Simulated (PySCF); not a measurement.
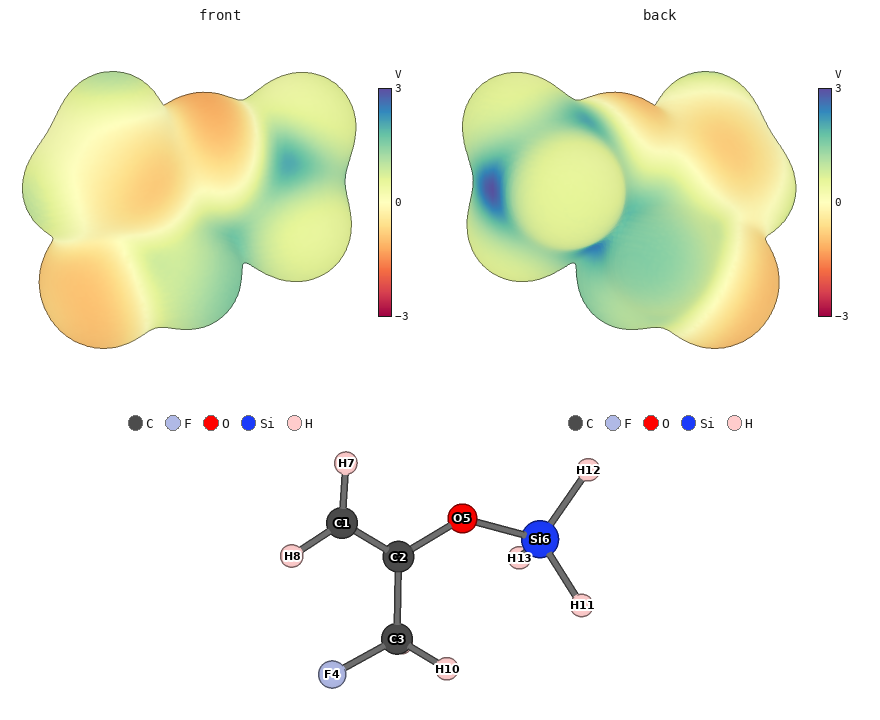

The picture shows: C₃H₇FOSi (SMILES C=C(CF)O[SiH3]). The molecular electrostatic potential painted on the density surface at 0.004 e/bohr³, seen from the front and from behind; the colour scale runs from red (negative) to blue (positive). The bare structure is drawn below in the same view.

Geometry: PBE0-D3(BJ)/def2-SVP.

These are results of PySCF 2.14.0, PBE0/pcSseg-1, SCF density, gas phase, non-relativistic, not measurements.

```xyz
13

C    -0.7028   -1.9542    0.4462
C    -0.2862   -0.7387    0.0934
C    -0.7340   -0.0394   -1.1588
F    -1.5855   -0.8074   -1.8918
O     0.5907   -0.0384    0.8522
Si    1.2386    1.5010    0.7889
H    -0.3463   -2.4195    1.3662
H    -1.4032   -2.4853   -0.1964
H    -1.2408    0.9087   -0.8934
H     0.1479    0.2145   -1.7768
H     1.9847    1.7153   -0.4882
H     2.1635    1.5910    1.9471
H     0.1655    2.5354    0.8960
```

Question: Which sites attract a positive test charge, and which a negative one?

Answer: A positive charge is drawn to the negative regions and a negative charge to the positive ones. The most negative region (about −1.1 V, or −25 kcal/mol for a unit charge) lies over O5, the most positive (about +2.7 V, or +62 kcal/mol for a unit charge) over Si6. O5 is a likely acceptor of a hydrogen bond.

Question: What dipole moment does the calculation give?

Answer: Its dipole moment is 2.07 D.

The PBE0/pcSseg-1 NMR shielding run behind this (13 atoms in its input) took 33 s of wall time on one thread of Arm Neoverse N1, with a peak memory of 0.76 GiB. The host was shared, so the time is rough.
